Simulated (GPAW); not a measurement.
# Where the electrons go in CsCdCl₃

CsCdCl₃ (space group Pm3̄m, No. 221); a = 5.314 Å. The map shows the electron density less that of free, spherical, neutral atoms set at the same places, in a plane through a Cd atom and its nearest Cl neighbour. It comes from a PBE density from GPAW (a 450 eV cutoff and 4 × 4 × 4 k-points). The cell and the atoms were relaxed with PBE first. Red marks more electrons than in the free atoms, blue fewer; grey discs hide the 0.65 Å about each nucleus in or near the plane.

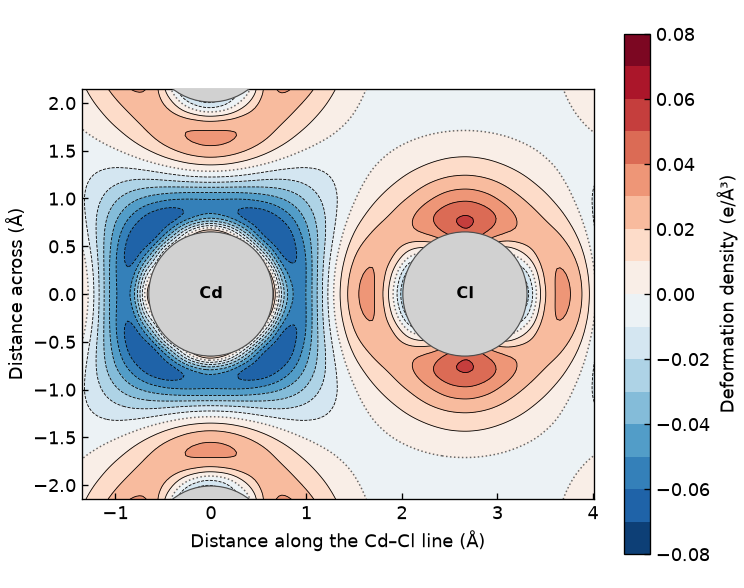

Cd and Cl are 2.66 Å apart. Halfway between them the deformation density is 0.009 e/Å³. In this plane Cl sits in a shell of extra electrons and Cd in one of missing electrons. Counted over the region closer to an atom than to any other, the charges are Cl −0.23 e, Cs +0.15 e and Cd +0.54 e (positive where electrons were lost). Whether CsCdCl₃ takes this structure at room conditions isn't tested here.

Values given without a source come from calculations.

Run time: 9.5 s on 4 MPI ranks of AMD EPYC 7B13 (Zen 3), shared host (GPAW, SCF and density, PBE, CsCdCl3, 5 atoms, k-mesh 4×4×4, cutoff 450 eV).
